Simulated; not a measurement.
## Electronic structure of B2H7NOSi in real space

```xyz
12

B     0.1778    1.8108    1.5025
O    -0.5846    0.9321    0.8478
Si   -0.4634   -0.6284    0.2176
B    -0.9382   -0.4242   -1.7234
N     1.0861   -1.3512    0.3241
H     1.3164    1.5384    1.7980
H    -0.2906    2.8816    1.7885
H    -1.3660   -1.4438    1.0548
H    -1.9708   -0.7989   -2.2014
H    -0.1521    0.0994   -2.4647
H     1.4149   -1.7939    1.1661
H     1.8532   -1.0438   -0.2509
```

Computed with RKS BHLYP/def2-SVP.

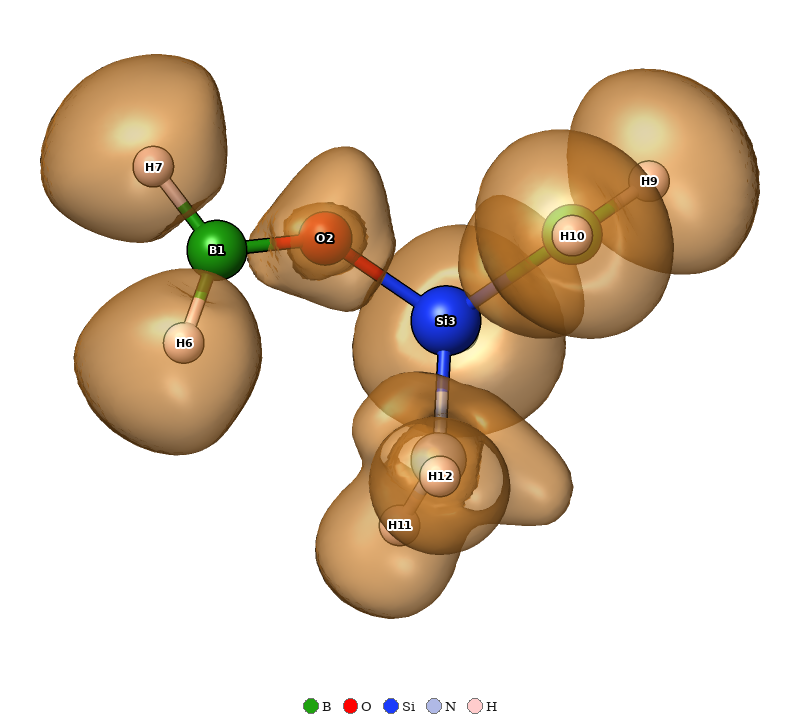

Figure 1. Isosurface of the ELF at 0.75 (orange), seen across its widest extent. Core shells and regions of very low density are left out.

Question: Where are the electrons localised?

Answer: The ELF exceeds this value in one region between bonded B–Si atoms (shared pairs), five regions around hydrogen nuclei, one region on O in which the atom's valence shell and bonds are merged and one joined region spread over several atoms (H, N), in which their bonds and any lone pairs are merged. Along the contacts the grid gives the following. B–O (1.33 Å): the ELF peaks at about 0.90 between the atoms (a polar covalent bond). Si–O (1.69 Å): the ELF peaks at about 0.90 between the atoms (a shared but strongly polarised pair).

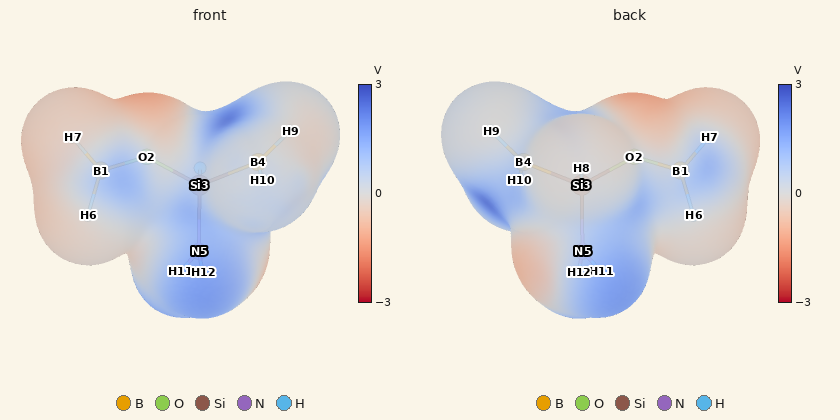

Figure 2. The molecular electrostatic potential painted on the density surface at 0.002 e/bohr³, seen from the front and from behind; red is negative and blue positive.

Question: Describe the electrostatic potential map.

Answer: The most negative region (about −1.2 V) lies over O2, the most positive (about +2.1 V) over B4. O2 is a likely acceptor of a hydrogen bond.

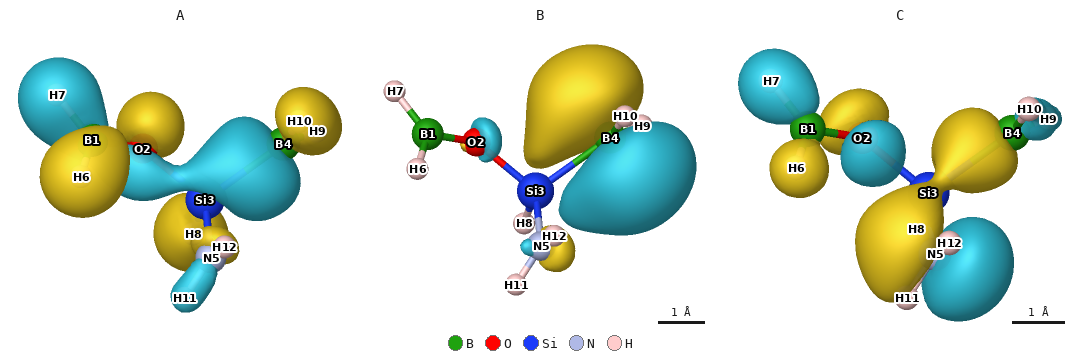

Figure 3. Three frontier orbitals at ±0.1 Å⁻³ᐟ² (yellow and cyan are the two phases), in no order.

Question: Order the three orbitals by energy and name them.

Answer: A is the HOMO−1 (−9.37 eV). It lies mainly on O2 (about 20 %), B4 (about 20 %), Si3 (about 15 %), B1 (about 15 %), H6 (about 10 %) and H7 (about 10 %). C is the HOMO (−8.97 eV). By Hirshfeld shares it lies mainly on N5 (about 50 %), O2 (about 15 %), Si3 (about 10 %) and B4 (about 5 %). B is the LUMO (−1.19 eV). By Hirshfeld shares it lies mainly on B4 (about 65 %), H9 (about 5 %) and H10 (about 5 %).

Question: What is the HOMO–LUMO gap?

Answer: 7.78 eV between the orbital energies.

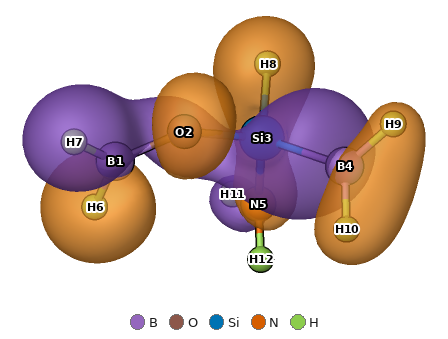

Figure 4. The HOMO−1 at ±0.08 Å⁻³ᐟ² (orange and purple are the two phases), seen from one side.

Question: What is the character of this orbital?

Answer: Its weight (Hirshfeld) is mainly on O2 (about 20 %), B4 (about 20 %), Si3 (about 15 %), B1 (about 15 %), H6 (about 10 %) and H7 (about 10 %). Its energy is −9.37 eV.

Timing: the BHLYP/def2-SVP relaxation behind this (12 atoms in its input) took 46 s on 2 threads of Intel Xeon Platinum 8488C (Sapphire Rapids), with a peak memory of 0.25 GiB. The command was `dft run input.yaml --threads 2 --pin off --max-ram 3072MiB --backend cpu --events-out ev --progress --plain --runs-dir out`. The host was shared, and the program was a development build.
